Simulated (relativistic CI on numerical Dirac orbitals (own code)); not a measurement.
```
atom Pd  Z=46  charge=2  electrons=44
nucleus A=106  rms_radius_fm=4.5318
hamiltonian dirac-coulomb  breit=on  qed=on  c_scale=1
orbitals kli  potential=per-configuration
slater_scale 1
correlation none
mixing on
configurations
  [Kr] 4d8
  [Ne] 3s2 3p5 3d10 4s2 4p6 4d9
end
absorption M2,3 T=10 lorentz=1.2 gauss=0.4
crystal_field Oh 10Dq=10650
```

Multiplet model: relativistic Dirac–Coulomb–Breit theory, one configuration a step, Slater integrals scaled by 1, 10 K, Voigt broadening (Lorentzian 1.2 eV, Gaussian 0.4 eV full widths), computed with a radial Dirac CI code. Dichroism is for the ground state at zero temperature, magnetised by an exchange field of 10 meV on Sz.

The M₂,₃ X-ray absorption spectrum that results, with the strongest transitions as sticks:

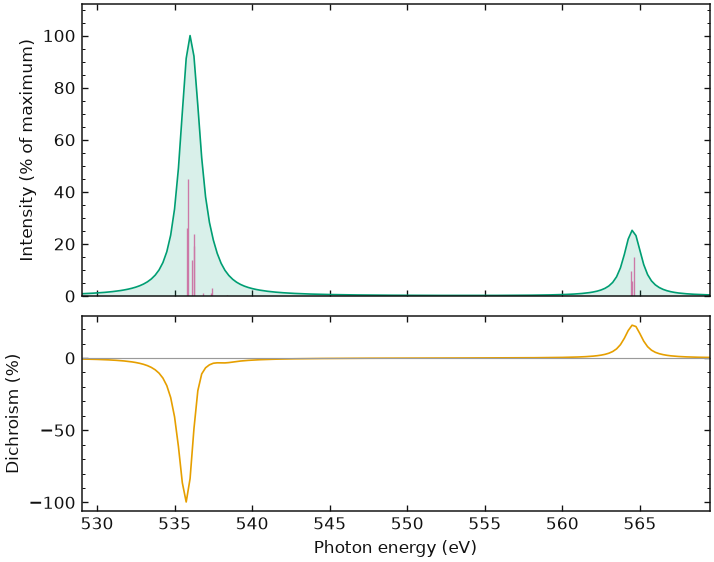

The main maxima lie at 536.0 eV (100) and 564.5 eV (25), heights in % of the largest; the centroid is at 541.4 eV. The lower edge holds 0.81 of the intensity (branching ratio, edges parted at 551 eV), and the core spin-orbit splitting of the orbitals is 28.3 eV. The ground state has S = 1.00. The circular dichroism (Δm = −1 less Δm = +1) is largest at 535.8 eV, −100 % of the isotropic maximum; its integrals over the lower and upper edge are −0.198 and 0.057 of the sum over the three polarisations. The magnetised ground state has ⟨Lz⟩ = −0.51 and ⟨Sz⟩ = −0.98.

Note: free-ion energies, so absolute edge positions are off by a few eV from solids.
